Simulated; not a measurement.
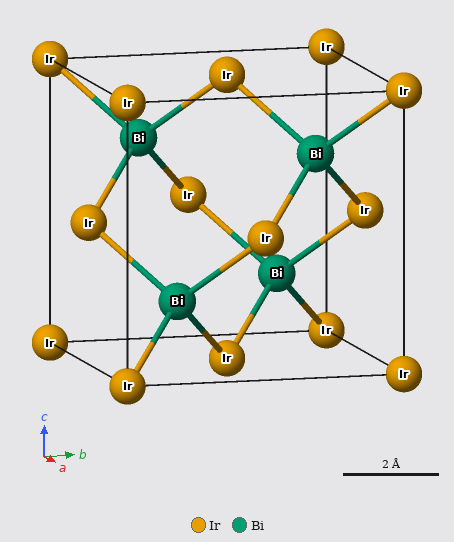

**Figure 1.** The structure (ball-and-stick view of the cell 4 times as large as that of the calculation, set on its symmetry axes, seen slightly off an axis). Near neighbours in the crystal (not all of them lie inside the picture): Ir has 4 Bi at 2.63 Å; Bi has 4 Ir at 2.63 Å.

## Run report: BiIr, single-point calculation

BiIr (2 atoms in the cell), set up with DFT, PBE, all-electron LAPW.

### The input
```yaml
crystal:
  lattice:
    - [0.0, 3.036139648, 3.036139648]
    - [3.036139648, 0.0, 3.036139648]
    - [3.036139648, 3.036139648, 0.0]
  atoms:
    - { symbol: Ir, position: [0.0, 0.0, 0.0] }
    - { symbol: Bi, position: [0.25, 0.25, 0.25] }
kpoints:
  mp_grid: { grid: [11, 11, 11] }
scf:
  occupation: { method: fermi_dirac, width: 0.03 }
  max_iter: 50
hamiltonian:
  xc: pbe
  pseudopotentials: { kind: all_electron, lapw: { basis_error: 0.001 } }
output:
  forces: true
  stress: true
  eigenvalues: true
```

Hardware: 1 thread of Intel Xeon (Sapphire Rapids), 64 GiB of memory available, shared host.

Launched with:
```bash
dft run input.yaml --threads 1 --pin off --max-ram 2048MiB --backend cpu --events-out ev --progress --plain --runs-dir out
```

### Log
```
Error: YAML parse error: error: line 12 column 3: unknown field `occupation`, expected one of max_iter, algorithm, n_extra_bands, self_checks, convergence, lower_state_search, omitted_lower_state_checks, lower_solution_reach, mixing, occupations, eigensolver, initial_density, exx
  --> <input>:12:3
   |
10 |   mp_grid: { grid: [11, 11, 11] }
11 | scf:
12 |   occupation: { method: fermi_dirac, width: 0.03 }
   |   ^ unknown field `occupation`, expected one of max_iter, algorithm, n_extra_bands, self_checks, convergence, lower_state_search, omitted_lower_state_checks, lower_solution_reach, mixing, occupations, eigensolver, initial_density, exx
13 |   max_iter: 50
14 | hamiltonian:
   |
```

### Outcome

| quantity | value |
| --- | --- |
| outcome | refused by the program |
| space group (tolerance 0.01 Å) | F-43m (216) |

A setting was made wrong on purpose: a misspelt key (`scf.occupations`). The program refused the input: “YAML parse error: error: line 12 column 3: unknown field `occupation`, expected one of max_iter, algorithm, n_extra_bands, self_checks, convergence, lower_state_search, omitted_lower_state_checks, lower_solution_reach, mixing, occupations, eigensolver, initial_density, exx --> <input>:12:3 | 10 | mp_grid: { grid: [11, …”

Run time: the run behind this (2 atoms in its input) lasted 0.02 s of wall time on one thread of Intel Xeon Platinum 8488C (Sapphire Rapids). The machine was shared, so the time is rough. The program was a development build.
